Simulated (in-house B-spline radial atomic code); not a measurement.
Computed with an in-house B-spline radial code: scalar-relativistic (spin-free one-electron X2C) revTPSS, spin-polarised, spherical fractional occupations, Fermi nucleus, basis-set limit. The occupation of the 7s shell is varied from Fl³⁺ ([Rn] 5f14 6d10 7s1 (high spin)) to Fl²⁺ ([Rn] 5f14 6d10 7s2), with spherical fractional occupations. Wanted, and plotted below: the total energy less the straight line between the end points, and the eigenvalue of 7s↓ (the dashed line is minus the energy to take the whole electron out).

The curve is convex (below the straight line), with the largest deviation among the points computed, −1.20 eV, at 0.5. The end points differ by 35.1 eV, the energy to take the electron out. The eigenvalue, which is the slope of the energy (Janak's theorem), moves from −39.3 eV at 0.07 to −30.4 eV at 1; for a straight line it would stay constant, and a parabola would sag by an eighth of this change, scaled to a whole electron, 1.20 eV. Convexity is the delocalisation error: fractional charges are too low in energy.

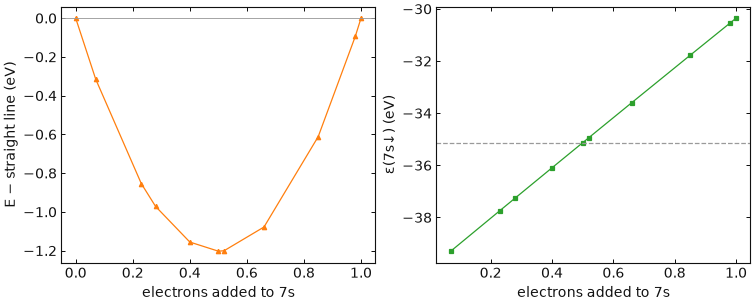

Time and hardware: 11 timed runs behind this took 0.48 to 0.51 s of wall time each (median 0.5 s), on one thread (processor not recorded).
